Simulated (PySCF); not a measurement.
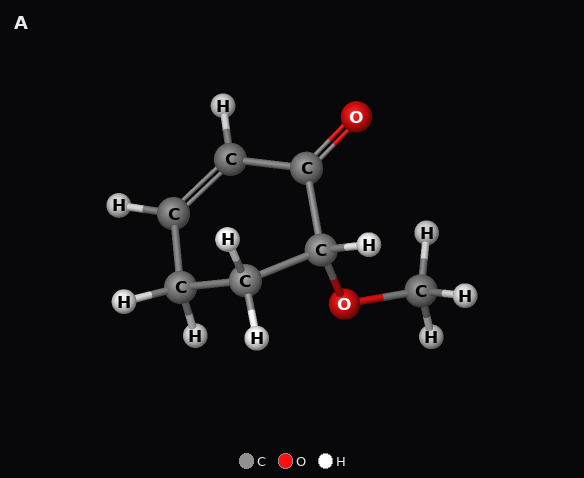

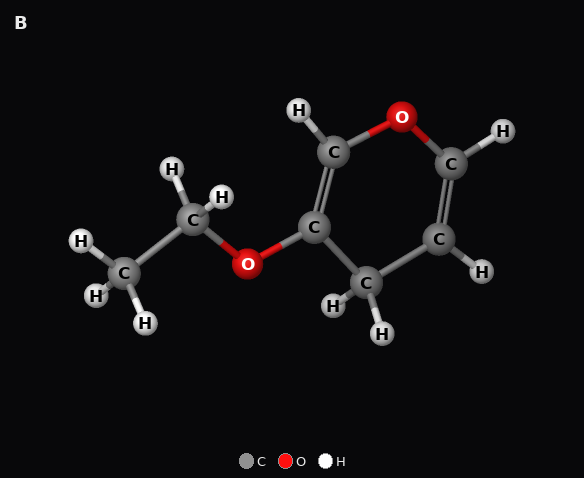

2 stationary structures of one formula. Geometries: GFN2-xTB. Electronic energies: PBE0/pcSseg-1 (PySCF 2.14.0), without zero-point energy. No frequency run is at hand to confirm each as a minimum. Each is one conformer, not always the lowest.

**How are they related?**

They are constitutional isomers of C7H10O2: A `CO[C@@H]1CCC=CC1=O`, B `CCOC1=COC=CC1`.

**Which is lowest in energy, and by how much?**

A is lowest; B lies 0.692 eV above it.

Of two timed runs behind this (PBE0/pcSseg-1 NMR shielding; inputs of 19 atoms), the shorter needed 33 s of wall time and the longer 39 s, on one thread of Arm Neoverse V1 or Arm Neoverse V2. The hosts were shared with other jobs.
